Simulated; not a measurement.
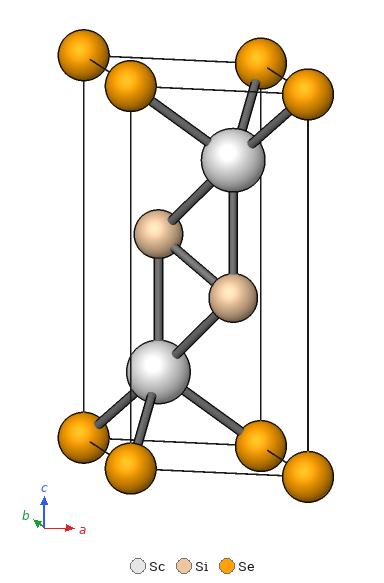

An orthographic ball-and-stick view of the structure, slightly off an axis. Lines trace the edges of the conventional unit cell.

Sc2Si2Se, space group P-3m1 (No. 164), a = 3.740 Å, b = 3.740 Å, c = 7.911 Å, α = 90.00°, β = 90.00°, γ = 120.00°. The cell started as a structure type filled with these elements by a generator (whether the compound takes this form wasn't checked). Earlier steps of the study may have refined or changed the cell and positions. It was run through an electronic-structure code as a DFT input.

This one geometry was computed with an electronic-structure code (DFT, plane waves, PAW) at three levels of theory: LDA, PBE and r2SCAN.

**Which level gives the highest pressure at this volume, and what does that say about its equilibrium volume?**

Highest: PBE (0.0 GPa), which points to the largest equilibrium volume. Lowest, with the smallest volume: LDA (-5.6 GPa). Levels within 0.5 GPa of each other can't be told apart.

**How does the band gap change with the level of theory?**

All levels give a metal.

**Collect the results in a table.**

| level | cutoff (eV) | k-mesh of the run's cell | gap (eV) | pressure (GPa) |
| --- | --- | --- | --- | --- |
| LDA | 420 | 12×12×6 | metal | -5.6 |
| PBE | 420 | 12×12×6 | metal | 0.0 |
| r2SCAN | 500 | 12×12×6 | metal | -0.6 |

Gaps are taken on the k-mesh, the band path or extra points of each run.

Wall time of the runs with 5 atoms in the input: LDA single point, 1.9 min; PBE single point, 1.9 min; r2SCAN single point, 2.6 min. They ran on one thread of Arm Neoverse V1. Launch command: `dft run input.yaml --threads 1 --pin off --max-ram 2560MiB --backend cpu --events-out ev --progress --plain --runs-dir out`. The times give a sense of scale, and aren't a controlled comparison. The hosts were shared, so the times are rough. The program was a development build.
